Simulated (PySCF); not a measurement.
**Run report: C₅H₆, property calculation**

System: C₅H₆, SMILES C#CC=CC.
Method: BLYP/def2-SVP, RKS (PySCF 2.14.0).

The geometry comes from this level: PBE0-D4/def2-TZVP.

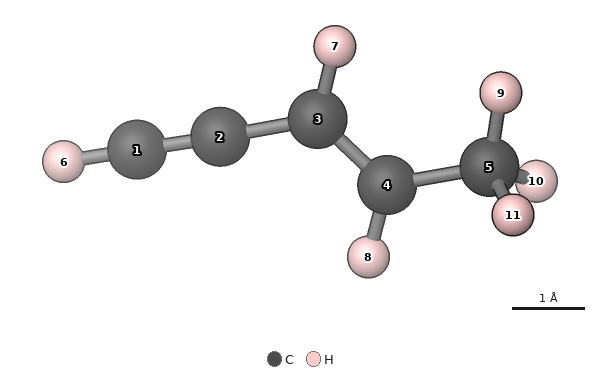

The structure (ball-and-stick view, seen at a tilt; atoms are numbered from 1 in the order of the input). Bond lengths as drawn: C–C 1.20 to 1.48 Å and C–H 1.06 to 1.09 Å.

**Input (input.py)**
```python
import numpy
from pyscf import gto, scf, dft, lo

mol = gto.Mole()
mol.atom = '''
C       -1.516600       1.700600       2.003600
C       -0.739100       1.143700       1.272900
C        0.204200       0.511000       0.426200
C       -0.092900      -0.483100      -0.413900
C        0.889700      -1.151100      -1.304600
H       -2.210500       2.187700       2.646400
H        1.227200       0.877200       0.483800
H       -1.121000      -0.834000      -0.456000
H        1.889700      -0.729500      -1.189400
H        0.593600      -1.055200      -2.354300
H        0.941200      -2.224300      -1.094000
'''
mol.verbose = 3
mol.charge = 0
mol.max_memory = 40
mol.basis = 'def2-svp'
mol.build()

calc0 = dft.RKS(mol, xc='blyp')
calc0.conv_tol = 1e-08
calc0.direct_scf_tol = 1e-13
calc0.grids.level = 4
calc0.max_cycle = 60
calc0.kernel()

energy = calc0.e_tot
print('Final energy', energy)
calc0.analyze()
quad = calc0.quad_moment()
occ = calc0.mo_coeff[:, calc0.mo_occ > 0]
iaos = lo.vec_lowdin(lo.iao.iao(mol, occ), calc0.get_ovlp())
c = iaos.T @ calc0.get_ovlp() @ occ
pop_iao, q_iao = scf.hf.mulliken_pop(lo.iao.reference_mol(mol), (c * calc0.mo_occ[calc0.mo_occ > 0]) @ c.T, numpy.eye(c.shape[0]), verbose=0)
print('IAO charges', numpy.round(q_iao, 4))
```

Machine: 1 thread of Intel Xeon @ 2.70GHz, 189 GiB of memory available, shared host.

Run as:
```bash
OMP_NUM_THREADS=1 python input.py
```

**Log**
```
converged SCF energy = -193.813799100272
Final energy -193.81379910027226
**** MO energy ****
MO #1   energy= -9.9369487015403   occ= 2
MO #2   energy= -9.93401756246021  occ= 2
MO #3   energy= -9.9284194192107   occ= 2
MO #4   energy= -9.91803269012068  occ= 2
MO #5   energy= -9.91310769360393  occ= 2
MO #6   energy= -0.724556769902978 occ= 2
MO #7   energy= -0.663550846367087 occ= 2
MO #8   energy= -0.612456775241221 occ= 2
MO #9   energy= -0.516370960413579 occ= 2
MO #10  energy= -0.467712896087272 occ= 2
MO #11  energy= -0.433363239832533 occ= 2
MO #12  energy= -0.389783283723547 occ= 2
MO #13  energy= -0.371009361466538 occ= 2
MO #14  energy= -0.341494441368494 occ= 2
MO #15  energy= -0.317704313778804 occ= 2
MO #16  energy= -0.284181173284901 occ= 2
MO #17  energy= -0.232410542545532 occ= 2
MO #18  energy= -0.200491187751852 occ= 2
MO #19  energy= -0.0460923964405566 occ= 0
MO #20  energy= 0.0192783625133734 occ= 0
MO #21  energy= 0.0514150167149912 occ= 0
MO #22  energy= 0.0705337356461828 occ= 0
MO #23  energy= 0.0794210379753086 occ= 0
MO #24  energy= 0.092058599521549  occ= 0
MO #25  energy= 0.107996123868943  occ= 0
MO #26  energy= 0.111638742884492  occ= 0
MO #27  energy= 0.123555423264275  occ= 0
MO #28  energy= 0.208544206014881  occ= 0
MO #29  energy= 0.221634736327548  occ= 0
MO #30  energy= 0.257772513399629  occ= 0
MO #31  energy= 0.307041189971122  occ= 0
MO #32  energy= 0.325131805877571  occ= 0
MO #33  energy= 0.376694459766752  occ= 0
MO #34  energy= 0.401195521953944  occ= 0
MO #35  energy= 0.434707131970803  occ= 0
MO #36  energy= 0.440030450048611  occ= 0
MO #37  energy= 0.446064627973655  occ= 0
MO #38  energy= 0.503357272584088  occ= 0
MO #39  energy= 0.532250134012151  occ= 0
MO #40  energy= 0.546398863667342  occ= 0
MO #41  energy= 0.553066002600757  occ= 0
MO #42  energy= 0.582269152758302  occ= 0
MO #43  energy= 0.592567026699197  occ= 0
MO #44  energy= 0.612844138223118  occ= 0
MO #45  energy= 0.616900996332103  occ= 0
MO #46  energy= 0.621371782569863  occ= 0
MO #47  energy= 0.635519749476936  occ= 0
MO #48  energy= 0.64479891298728   occ= 0
MO #49  energy= 0.662410510161679  occ= 0
MO #50  energy= 0.691923256100672  occ= 0
MO #51  energy= 0.735856208414817  occ= 0
MO #52  energy= 0.800101804984217  occ= 0
MO #53  energy= 0.855324556138118  occ= 0
MO #54  energy= 0.906108909170071  occ= 0
MO #55  energy= 0.990204833672396  occ= 0
MO #56  energy= 1.07183859443046   occ= 0
MO #57  energy= 1.07588983511473   occ= 0
MO #58  energy= 1.18711625716306   occ= 0
MO #59  energy= 1.20011611363044   occ= 0
MO #60  energy= 1.20060627068329   occ= 0
MO #61  energy= 1.30739002295169   occ= 0
MO #62  energy= 1.38788303144315   occ= 0
MO #63  energy= 1.45972655974477   occ= 0
MO #64  energy= 1.47849356716897   occ= 0
MO #65  energy= 1.48819225396001   occ= 0
MO #66  energy= 1.49933427149705   occ= 0
MO #67  energy= 1.52530358216789   occ= 0
MO #68  energy= 1.63043577313242   occ= 0
MO #69  energy= 1.69096563574533   occ= 0
MO #70  energy= 1.69684046302931   occ= 0
MO #71  energy= 1.7046142785324    occ= 0
MO #72  energy= 1.71922765463319   occ= 0
MO #73  energy= 1.75102171932843   occ= 0
MO #74  energy= 1.76808428438786   occ= 0
MO #75  energy= 1.8172515778516    occ= 0
MO #76  energy= 1.85066990583487   occ= 0
MO #77  energy= 1.87085973683102   occ= 0
MO #78  energy= 1.89787147141662   occ= 0
MO #79  energy= 1.92735079829968   occ= 0
MO #80  energy= 1.95599318527472   occ= 0
MO #81  energy= 2.03303812950938   occ= 0
MO #82  energy= 2.04167386032092   occ= 0
MO #83  energy= 2.13138899044229   occ= 0
MO #84  energy= 2.1625950145601    occ= 0
MO #85  energy= 2.21487462861159   occ= 0
MO #86  energy= 2.27838684231091   occ= 0
MO #87  energy= 2.30141965037616   occ= 0
MO #88  energy= 2.37262135040302   occ= 0
MO #89  energy= 2.4610357859284    occ= 0
MO #90  energy= 2.53830383792558   occ= 0
MO #91  energy= 2.56504229418863   occ= 0
MO #92  energy= 2.66133163194922   occ= 0
MO #93  energy= 2.77627851035461   occ= 0
MO #94  energy= 2.81243485094484   occ= 0
MO #95  energy= 2.82478715124437   occ= 0
MO #96  energy= 2.87561057519886   occ= 0
MO #97  energy= 2.88672635894933   occ= 0
MO #98  energy= 3.11056624114292   occ= 0
MO #99  energy= 3.23950184941155   occ= 0
MO #100 energy= 3.76622588508842   occ= 0
 ** Mulliken atomic charges  **
charge of    0C =     -0.19501
charge of    1C =     -0.02267
charge of    2C =     -0.11966
charge of    3C =     -0.05392
charge of    4C =     -0.28022
charge of    5H =      0.15025
charge of    6H =      0.10835
charge of    7H =      0.10028
charge of    8H =      0.09838
charge of    9H =      0.10711
charge of   10H =      0.10711
Dipole moment(X, Y, Z, Debye):  0.37916, -0.66446, -0.72121
Traceless quadrupole moment (Debye*A):

IAO charges [-0.2258 -0.0173 -0.1636 -0.0907 -0.388   0.1831  0.1448  0.1377  0.134
  0.1429  0.1429]
```

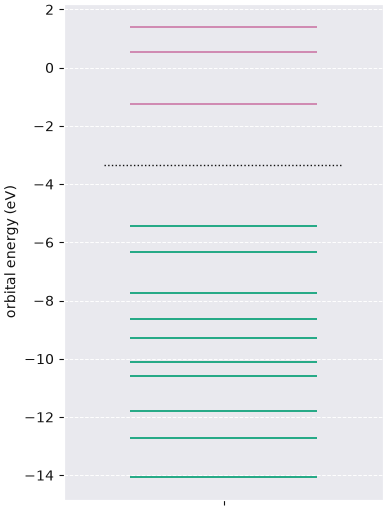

Orbital energies near the frontier; the dotted line parts filled from empty levels, and levels within 0.02 eV of each other stand side by side. Highest filled −5.46 eV, lowest empty −1.25 eV, 4.21 eV apart.

**Results in brief**

```csv
quantity,value
outcome,converged
total energy,−193.813799 hartree
basis functions,100
HOMO,−5.46 eV
LUMO,−1.25 eV
dipole moment,1.05 D
wall time,24 s
peak memory,0.14 GiB
```
